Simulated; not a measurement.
# Relaxing 63SiO₂–14B₂O₃–11Na₂O–11CaO (mol %) glass with density-functional theory

A 63SiO₂–14B₂O₃–11Na₂O–11CaO (mol %) glass at 2.61 g/cm³. 111 atoms were melted at 3000 K with Guillot and Sator's pair potential (2007) with the boron terms of Wang and co-workers (2018) and cooled to 300 K at 100 K/ps. After that the atoms were relaxed with PBE in the fixed cell. At this density PBE finds a pressure of 2.2 GPa: the cell would rather grow. The plots compare the cell that the potential left with the relaxed one, as smoothed shares.

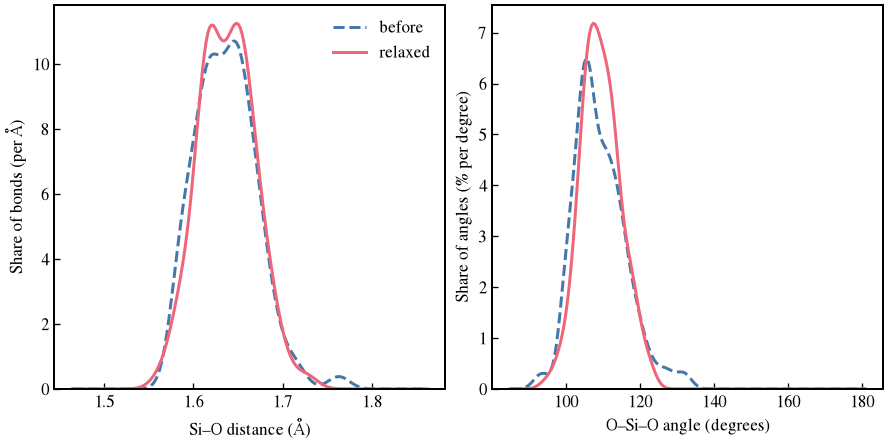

The mean Si–O bond stays at 1.64 Å, and its spread from 0.034 to 0.031 Å. The O–Si–O angles average 109.3° before and 109.4° after, with standard deviations of 7.0° and 5.3°. The relaxation frees 106 meV per atom; the start was a snapshot at 300 K, so about 39 meV of it is heat, and part of the first spread is thermal motion. No Si atom changes its number of O neighbours.

Values given without a source come from calculations.

Wall times of the underlying runs (PBE, Na8Ca4Si22B10O67, 111 atoms, k-mesh 1×1×1, cutoff 420 eV), all on 4 threads of Arm Neoverse V2, shared host:

| run | wall time |
| --- | --- |
| SCF | 13 s |
| relaxation of atoms | 5 min |
